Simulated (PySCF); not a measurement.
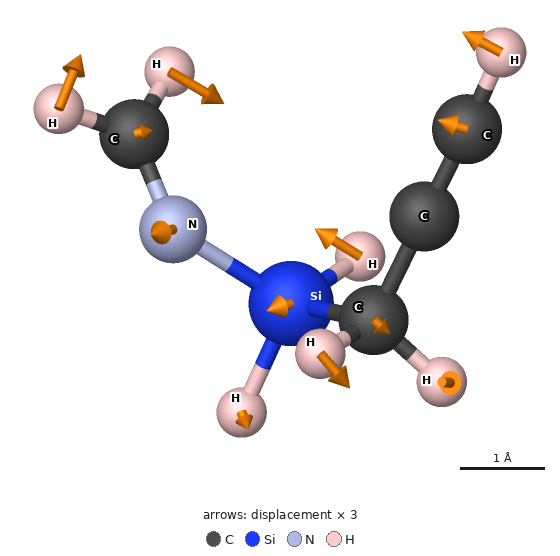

A relaxation of C4H7NSi. The starting structure is drawn; orange arrows show the displacements, 3 times their true length. The two geometries are superimposed by the best rigid fit.

The picture is a ball-and-stick view, seen at a tilt.

The start comes from GFN2-xTB. Its atoms were then displaced at random by about 0.01 Å.

Theory: PySCF, PBE0-D3(BJ)/def2-SVP geometry optimisation, gas phase. 

Atoms of which element are displaced furthest, and by how much?

Hydrogen: up to 0.26 Å, against 0.17 Å for nitrogen.

What happened in the run?

The energy falls by 3.41 kcal/mol in 6 geometry steps. The largest move after the best rigid fit is that of an H atom, 0.26 Å. By element the largest moves are H 0.26 Å, N 0.17 Å, C 0.13 Å, Si 0.12 Å. Some distances before and after: H–Si 1.466 → 1.500 Å, C–Si 1.862 → 1.894 Å, C–H 1.079 → 1.107 Å, C–H 1.050 → 1.074 Å. Among the angles between lasting bonds that change: Si–N–C 136.4° → 125.1°, N–Si–H 101.8° → 108.0°, N–Si–H 117.8° → 113.1°.

Cost: the PBE0-D3(BJ)/def2-SVP geometry optimisation behind this (13 atoms in its input) took 63 s of wall time on one thread of Arm Neoverse V1, with a peak memory of 0.5 GiB. The host was shared with other jobs.
